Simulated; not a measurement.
# H$_{7}$NOSi$_{3}$ (SMILES N[SiH]1[SiH2]O[SiH2]1): what the fields show

```xyz
12

N    -2.1583    0.6425    0.4049
Si   -0.6476   -0.1799    0.6520
Si    1.5342    0.7492    0.4266
O     1.8452   -0.3661   -0.8156
Si    0.4406   -1.2440   -1.1631
H    -2.6638    0.9905    1.2112
H    -2.2677    1.2687   -0.3839
H    -0.8243   -1.0057    1.8802
H     1.6483    2.1504   -0.0754
H     2.5300    0.5843    1.5244
H     0.7070   -2.7082   -1.0952
H    -0.0667   -0.9368   -2.5320
```

Theory: RKS B3LYP-D4/6-31G* in the program.

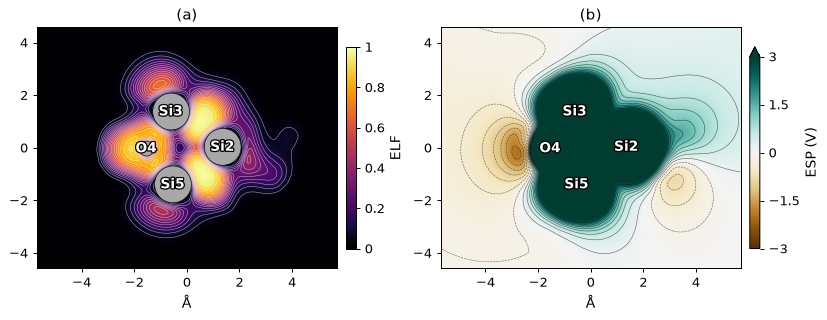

Figure 1. (a) ELF; (b) molecular electrostatic potential on the plane of atoms Si2, Si5 and O4. Grey discs cover the atomic cores in the ELF map.

Q: What does the map show?

A:
- The section cuts through Si and O sites.
- Si–O (1.69 Å): the ELF peaks at about 0.85 between the atoms, as expected for a polar covalent bond.
- Si–Si (2.37 Å): the ELF peaks at about 1 between the atoms, as expected for a shared electron pair.
- The ELF also peaks beside O4, away from the bonds: lone-pair regions.
- In this plane, outside the dense part of the molecule, the potential is most negative (−2.0 V) near O4.

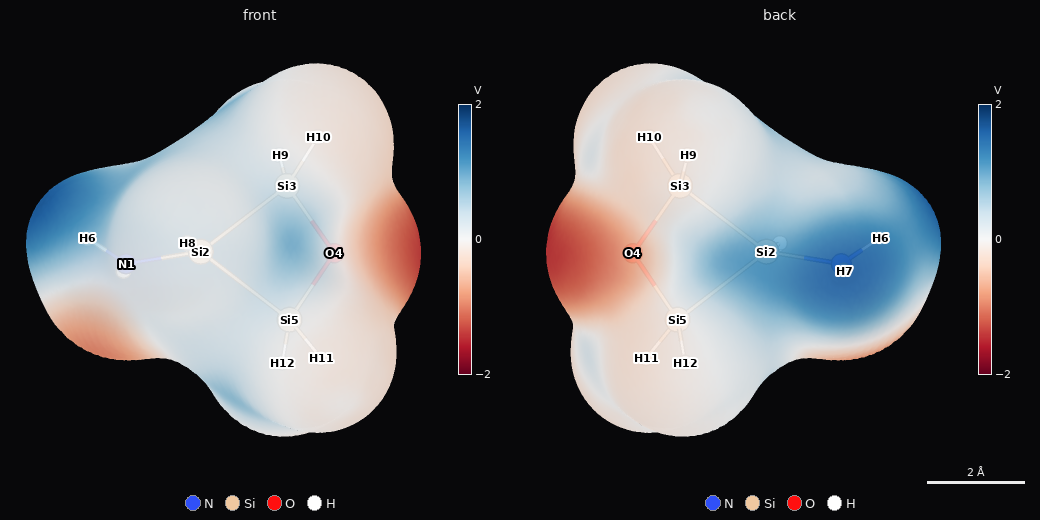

Figure 2. The molecular electrostatic potential painted on the density surface at 0.001 e/bohr³, seen from the front and from behind; the colour scale runs from red (negative) to blue (positive).

Q: Describe the electrostatic potential map.

A: The most negative region (about −1.4 V, or −32 kcal/mol for a unit charge) lies over O4, the most positive (about +1.6 V, or +37 kcal/mol for a unit charge) over H6 and H7. O4 is a likely acceptor of a hydrogen bond.

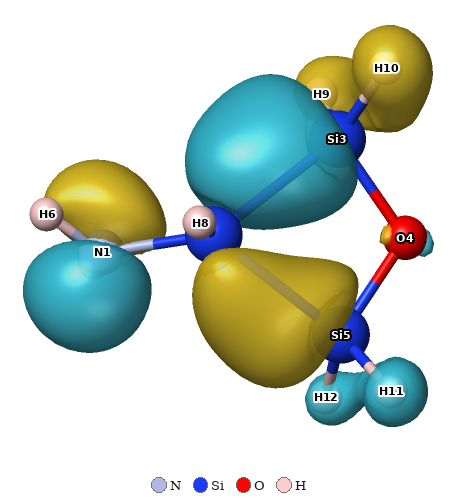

Figure 3. The HOMO at ±0.1 Å⁻³ᐟ² (yellow and cyan are the two phases), seen across its widest extent.

Q: Describe this orbital and give its energy.

A: It lies mainly on N1 (about 25 %), Si3 (about 20 %), Si2 (about 20 %) and Si5 (about 15 %). Its energy is −6.24 eV.

Time and hardware: a run of the B3LYP-D4/6-31G* relaxation behind this (12 atoms in its input) took 44 s of wall time on 2 threads of Arm Neoverse V2, with a peak memory of 0.23 GiB. Launch command: `dft run input.yaml --threads 2 --pin off --max-ram 3072MiB --backend cpu --events-out ev --progress --plain --runs-dir out`. The host was shared with other jobs. The program was a development build.
